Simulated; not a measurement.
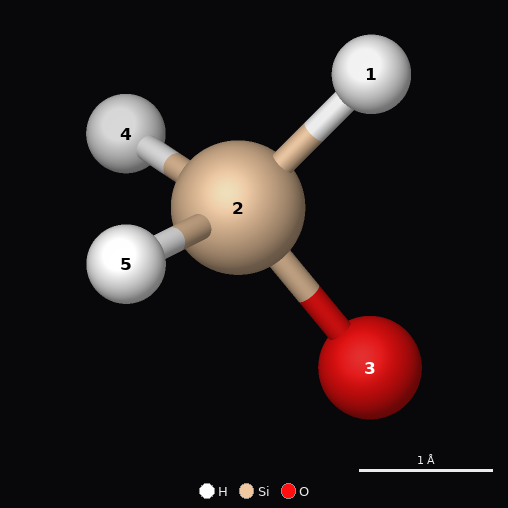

Numbered structure. The species is neutral and a spin doublet. The geometry was computed by an optimisation with PBE0-D4/def2-TZVP.

Estimate the angles H1–Si2–O3, H1–Si2–H4, O3–Si2–H4, H4–Si2–H5.

```tsv
angle	degrees
H1–Si2–O3	100.5
H1–Si2–H4	110.4
O3–Si2–H4	112.5
H4–Si2–H5	110.2
```

The PBE0-D4/def2-TZVP run behind this (5 atoms in its input) needed 21 s of wall time on 2 threads of Arm Neoverse V1. The host was shared, and the program was a development build.
